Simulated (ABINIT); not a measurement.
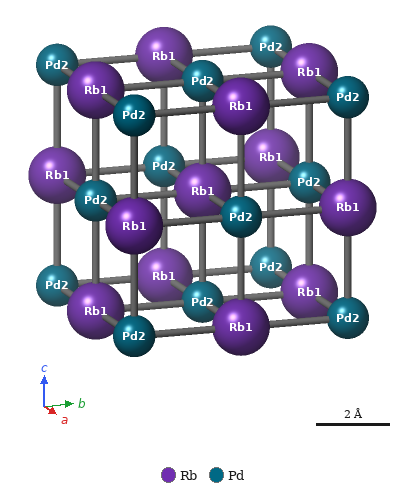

*The input geometry (ball-and-stick view of the cell 4 times as large as that of the calculation, set on its symmetry axes, seen slightly off an axis; atoms are numbered from 1 in the order of the input). An atom can appear more than once, as a periodic image.*

Near neighbours in the periodic cell (some may lie outside the picture): Rb has 6 Pd at 3.11 Å; Pd has 6 Rb at 3.11 Å.

# Positron calculation, with input and output: RbPd (part 1 of 2)

System: RbPd (Fm-3m, 2 atoms in the cell).
Method: Kohn-Sham DFT of a periodic cell, PBEsol, JTH PAW PBE v2.0, no spin polarisation (ABINIT 10.8.3).

The structure was built on a prototype by a generator; it need not be a known phase.

The program's output:
```
.Version 10.8.3 of ABINIT
 DATASET    1 : space group Fm -3 m (#225); Bravais cF (face-center cubic)
================================================================================
 Values of the parameters that define the memory need for DATASET  1.
     intxc =       0    ionmov =       0      iscf =      17    lmnmax =      18
     lnmax =       6     mgfft =      30  mpssoang =       3    mqgrid =    3001
     natom =       2  nloc_mem =       2    nspden =       1   nspinor =       1
    nsppol =       1      nsym =      48    n1xccc =       1    ntypat =       2
    occopt =       7   xclevel =       2
       mpw =        1272          nfft =       27000          nkpt =           4
 PAW method is used; the additional fine FFT grid is defined by:
   mgfftf=        54    nfftf =    157464
================================================================================
================================================================================

 DATASET    2 : space group Fm -3 m (#225); Bravais cF (face-center cubic)
================================================================================
 Values of the parameters that define the memory need for DATASET  2.
     intxc =       0    ionmov =       0      iscf =      17    lmnmax =      18
     lnmax =       6     mgfft =      30  mpssoang =       3    mqgrid =    3001
     natom =       2  nloc_mem =       2    nspden =       1   nspinor =       1
    nsppol =       1      nsym =      48    n1xccc =       1    ntypat =       2
    occopt =       2   xclevel =       2
       mpw =         622          nfft =       27000          nkpt =           1
 PAW method is used; the additional fine FFT grid is defined by:
   mgfftf=        54    nfftf =    157464
================================================================================
================================================================================

--------------------------------------------------------------------------------
------------- Echo of variables that govern the present computation ------------
--------------------------------------------------------------------------------
 -outvars: echo values of preprocessed input variables --------
            acell      1.0000000000E+00  1.0000000000E+00  1.0000000000E+00 Bohr
              amu      8.54678000E+01  1.06420000E+02
             ecut      1.60000000E+01 Hartree
           getden1          0
           getden2          1
              ixc     -116133
      ixcpositron1          1
      ixcpositron2         11
           jdtset        1    2
           kptopt1          1
           kptopt2          0
         kptrlatt        3    0    0      0    3    0      0    0    3
          kptrlen1     2.49734816E+01
          kptrlen2     3.00000000E+01
            natom           2
            nband1         18
            nband2          1
           ndtset           2
            ngfft          30      30      30
          ngfftdg          54      54      54
             nkpt1          4
             nkpt2          1
            nline1          4
            nline2         10
           nnsclo1          0
           nnsclo2          2
            nstep          80
             nsym          48
           ntypat           2
           occopt1          7
           occopt2          2
        optforces1          2
        optforces2          0
        optstress1          1
        optstress2          0
        pawecutdg      4.80000000E+01 Hartree
         positron1          0
         positron2          1
           prtden1          1
           prtden2          0
        prtebands           0
           prteig           0
            prtwf           0
            rprim      0.0000000000E+00  5.8863060577E+00  5.8863060577E+00
                       5.8863060577E+00  0.0000000000E+00  5.8863060577E+00
                       5.8863060577E+00  5.8863060577E+00  0.0000000000E+00
           shiftk1     0.00000000E+00  0.00000000E+00  0.00000000E+00
           shiftk2     5.00000000E-01  5.00000000E-01  5.00000000E-01
          spgroup         225
           toldfe1     0.00000000E+00 Hartree
           toldfe2     1.00000000E-07 Hartree
           tolvrs1     1.00000000E-10
           tolvrs2     0.00000000E+00
           tsmear1     4.99790782E-03 Hartree
           tsmear2     1.00000000E-02 Hartree
            typat      1  2
           useylm           1
           xangst      3.1148990200E+00  3.1148990200E+00  3.1148990200E+00
                       0.0000000000E+00  0.0000000000E+00  0.0000000000E+00
            xcart      5.8863060577E+00  5.8863060577E+00  5.8863060577E+00
                       0.0000000000E+00  0.0000000000E+00  0.0000000000E+00
             xred      5.0000000000E-01  5.0000000000E-01  5.0000000000E-01
                       0.0000000000E+00  0.0000000000E+00  0.0000000000E+00
            znucl       37.00000   46.00000

================================================================================

 chkinp: Checking input parameters for consistency, jdtset=   1.

 chkinp: Checking input parameters for consistency, jdtset=   2.

================================================================================
== DATASET  1 ==================================================================

--- !DatasetInfo
iteration_state: {dtset: 1, }
dimensions: {natom: 2, nkpt: 4, mband: 18, nsppol: 1, nspinor: 1, nspden: 1, mpw: 1272, }
cutoff_energies: {ecut:  16.0, pawecutdg:  48.0, }
electrons: {nelect:   2.70000000E+01, charge:   0.00000000E+00, occopt:   7.00000000E+00, tsmear:   4.99790782E-03, }
meta: {optdriver: 0, ionmov: 0, optcell: 0, iscf: 17, paral_kgb: 0, }
...

 Real(R)+Recip(G) space primitive vectors, cartesian coordinates (Bohr,Bohr^-1):
 R(1)=  0.0000000  5.8863061  5.8863061  G(1)= -0.0849429  0.0849429  0.0849429
 R(2)=  5.8863061  0.0000000  5.8863061  G(2)=  0.0849429 -0.0849429  0.0849429
 R(3)=  5.8863061  5.8863061  0.0000000  G(3)=  0.0849429  0.0849429 -0.0849429
 Unit cell volume ucvol=  4.0790452E+02 bohr^3
 Angles (23,13,12)=  6.00000000E+01  6.00000000E+01  6.00000000E+01 degrees

 Coarse grid specifications (used for wave-functions):

 getcut: wavevector=  0.0000  0.0000  0.0000  ngfft=  30  30  30
         ecut(hartree)=     16.000   => boxcut(ratio)=   2.00364

 Fine grid specifications (used for densities):

 getcut: wavevector=  0.0000  0.0000  0.0000  ngfft=  54  54  54
         ecut(hartree)=     48.000   => boxcut(ratio)=   2.08065

--- Pseudopotential description ------------------------------------------------
- pspini: atom type   1  psp file is ./Rb.GGA_PBE-JTH.xml
 Pseudopotential format is: paw10
 basis_size (lnmax)=  5 (lmn_size= 13), orbitals=   0   0   1   1   2
 Spheres core radius: rc_sph= 2.31324876
 Shapefunction is BESSEL type: shapef(r,l)=aa(1,l)*jl(q(1,l)*r)+aa(2,l)*jl(q(2,l)*r)
 Radius for shape functions =  1.75956284
 Compensation charge density is not taken into account in XC energy/potential

- pspini: atom type   2  psp file is ./Pd.GGA_PBE-JTH.xml
 Pseudopotential format is: paw10
 basis_size (lnmax)=  6 (lmn_size= 18), orbitals=   0   0   1   1   2   2
 Spheres core radius: rc_sph= 2.51164926
 Shapefunction is SIN type: shapef(r)=[sin(pi*r/rshp)/(pi*r/rshp)]**2
 Radius for shape functions =  2.51164926
 Compensation charge density is not taken into account in XC energy/potential

   2.57038060E+03                                ecore*ucvol(ha*bohr**3)
--------------------------------------------------------------------------------

================================================================================

--- !BeginCycle
iteration_state: {dtset: 1, }
solver: {iscf: 17, nstep: 80, nline: 4, wfoptalg: 10, }
tolerances: {tolvrs: 1.00E-10, }
...

     iter   Etot(hartree)      deltaE(h)  residm     nres2
 ETOT  1  -147.35111187032    -1.474E+02 4.565E+01 1.724E+02
 ETOT  2  -153.79820017630    -6.447E+00 3.058E-02 1.965E+02
 ETOT  3  -153.25162787581     5.466E-01 1.235E-01 6.181E+01
 ETOT  4  -153.12928315416     1.223E-01 2.849E-02 8.678E+00
 ETOT  5  -153.14476559799    -1.548E-02 7.069E-03 1.290E+01
 ETOT  6  -153.14787084173    -3.105E-03 9.765E-04 1.326E+01
 ETOT  7  -153.15360947536    -5.739E-03 4.444E-05 1.427E+01
 ETOT  8  -153.10603918178     4.757E-02 1.116E-03 4.758E+00
 ETOT  9  -153.10379021441     2.249E-03 3.051E-04 8.284E-01
 ETOT 10  -153.10241877589     1.371E-03 5.826E-05 2.244E-01
 ETOT 11  -153.10243181103    -1.304E-05 3.441E-05 2.764E-02
 ETOT 12  -153.10240849212     2.332E-05 1.091E-05 1.250E-03
 ETOT 13  -153.10240886956    -3.774E-07 1.152E-05 1.479E-03
 ETOT 14  -153.10240756795     1.302E-06 1.677E-05 2.474E-05
 ETOT 15  -153.10240769669    -1.287E-07 1.091E-05 4.249E-05
 ETOT 16  -153.10240770683    -1.014E-08 4.429E-04 3.644E-05
 ETOT 17  -153.10240767701     2.983E-08 1.607E-03 3.744E-06
 ETOT 18  -153.10240767288     4.131E-09 9.662E-04 1.251E-07
 ETOT 19  -153.10240767346    -5.875E-10 8.129E-04 2.178E-08
 ETOT 20  -153.10240767359    -1.230E-10 1.429E-04 4.155E-08
 ETOT 21  -153.10240767357     1.327E-11 7.025E-05 5.782E-10
 ETOT 22  -153.10240767358    -9.834E-12 1.714E-05 3.391E-11

 At SCF step   22       nres2   =  3.39E-11 < tolvrs=  1.00E-10 =>converged.

 Cartesian components of stress tensor (hartree/bohr^3)
  sigma(1 1)= -1.74759762E-05  sigma(3 2)=  0.00000000E+00
  sigma(2 2)= -1.74759762E-05  sigma(3 1)=  0.00000000E+00
  sigma(3 3)= -1.74759762E-05  sigma(2 1)=  0.00000000E+00

--- !ResultsGS
iteration_state: {dtset: 1, }
comment   : Summary of ground state results
lattice_vectors:
- [  0.0000000,   5.8863061,   5.8863061, ]
- [  5.8863061,   0.0000000,   5.8863061, ]
- [  5.8863061,   5.8863061,   0.0000000, ]
lattice_lengths: [   8.32449,    8.32449,    8.32449, ]
lattice_angles: [ 60.000,  60.000,  60.000, ] # degrees, (23, 13, 12)
lattice_volume:   4.0790452E+02
convergence: {deltae: -9.834E-12, res2:  3.391E-11, residm:  1.714E-05, diffor: null, }
etotal    :  -1.53102408E+02
entropy   :   0.00000000E+00
fermie    :   7.87053120E-02
cartesian_stress_tensor: # hartree/bohr^3
- [ -1.74759762E-05,   0.00000000E+00,   0.00000000E+00, ]
- [  0.00000000E+00,  -1.74759762E-05,   0.00000000E+00, ]
- [  0.00000000E+00,   0.00000000E+00,  -1.74759762E-05, ]
pressure_GPa:   5.1416E-01
xred      :
- [  5.0000E-01,   5.0000E-01,   5.0000E-01, Rb]
- [  0.0000E+00,   0.0000E+00,   0.0000E+00, Pd]
cartesian_forces: # hartree/bohr
- [ -0.00000000E+00,  -0.00000000E+00,  -0.00000000E+00, ]
- [ -0.00000000E+00,  -0.00000000E+00,  -0.00000000E+00, ]
force_length_stats: {min:   0.00000000E+00, max:   0.00000000E+00, mean:   0.00000000E+00, }
...

 Integrated electronic density in atomic spheres:
 ------------------------------------------------
 Atom  Sphere_radius  Integrated_density
    1        2.31325          6.90382653
    2        2.51165         16.81939895

================================================================================

 ----iterations are completed or convergence reached----

 Mean square residual over all n,k,spin=   36.736E-08; max=  17.142E-06
 reduced coordinates (array xred) for    2 atoms
       0.500000000000      0.500000000000      0.500000000000
       0.000000000000      0.000000000000      0.000000000000
 rms dE/dt=  0.0000E+00; max dE/dt=  0.0000E+00; dE/dt below (all hartree)
    1       0.000000000000      0.000000000000      0.000000000000
    2       0.000000000000      0.000000000000      0.000000000000

 cartesian coordinates (angstrom) at end:
    1      3.11489902000000     3.11489902000000     3.11489902000000
    2      0.00000000000000     0.00000000000000     0.00000000000000

 cartesian forces (hartree/bohr) at end:
    1     -0.00000000000000    -0.00000000000000    -0.00000000000000
    2     -0.00000000000000    -0.00000000000000    -0.00000000000000
 frms,max,avg= 0.0000000E+00 0.0000000E+00   0.000E+00  0.000E+00  0.000E+00 h/b
```

The ABINIT run behind this (2 atoms in its input) took 8.6 s (wall time) on one thread of Arm Neoverse V2. Launch command: `abinit run.abi > log 2>&1`. The host was shared with other jobs.
